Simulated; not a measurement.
Ligand exchange: C3H7Cl + SnH4 → C3H8 + SnH3Cl

Gas-phase species: C3H7Cl `CC(C)Cl`, singlet; SnH4 `[SnH4]`, singlet; C3H8 `CCC`, singlet; SnH3Cl `[Cl][SnH3]`, singlet. The partners trade Cl for H: C–Cl and Sn–H bonds give way to C–H and Sn–Cl.

Shapes, held fixed at every level: PBE0-D4/def2-TZVP. Programs: an electronic-structure code. The zero-point and thermal change to 298 K, harmonic and unscaled (PBE0-D4/def2-TZVP), is +10.4 kJ/mol.

```
              level                    kind  ΔH(298 K) (kJ/mol)  less CCSD(T)/def2-TZVPP
B3LYP-D4/def2-TZVPP           global hybrid              -125.4                     -6.0
 PBE0-D4/def2-TZVPP           global hybrid              -123.2                     -3.8
 wB97M-V/def2-TZVPP  range-separated hybrid              -122.8                     -3.4
 wB97X-V/def2-TZVPP  range-separated hybrid              -123.3                     -3.9
     MP2/def2-TZVPP     perturbation theory              -122.7                     -3.3
   CCSD(T)/def2-SVP   coupled cluster or CI              -120.2                     -0.8
      CCSD/def2-SVP   coupled cluster or CI              -123.7                     -4.3
 CCSD(T)/def2-TZVPP   coupled cluster or CI              -119.4                      0.0
```

The highest level, CCSD(T)/def2-TZVPP, gives ΔH(298 K) = -119.4 kJ/mol; the levels span -125.4 to -119.4. The column of differences is taken from that level and isn't an error. No measured value is set beside it here. For atoms past krypton def2 sets carry core potentials with scalar relativity. Outer-core shells of Sn are correlated, in sets that cover them unevenly.

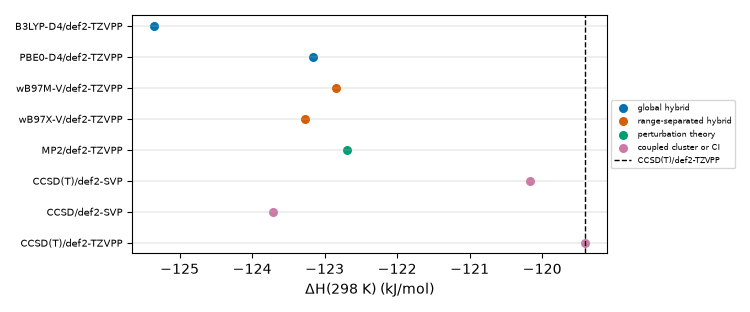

The values of the table, level by level.

Timing: 28 timed runs behind this (inputs of 5 to 11 atoms) took 0.6 s to 6.8 min of wall time each (median 4.2 s), on 2 threads of AMD EPYC 7R13 or Arm Neoverse V1 (where recorded). Of these: CCSD(T)/def2-SVP single point (4 runs), 0.6 to 4.8 s each; B3LYP-D4/def2-TZVPP single point (4 runs), 0.8 to 6.5 s each; wB97M-V/def2-TZVPP single point (4 runs), 3.3 to 16 s each; PBE0-D4/def2-TZVP vibrational analysis (4 runs), 15 s to 3.4 min each. The times give a sense of scale, and aren't a controlled comparison. Some hosts were shared, and the program was a development build.
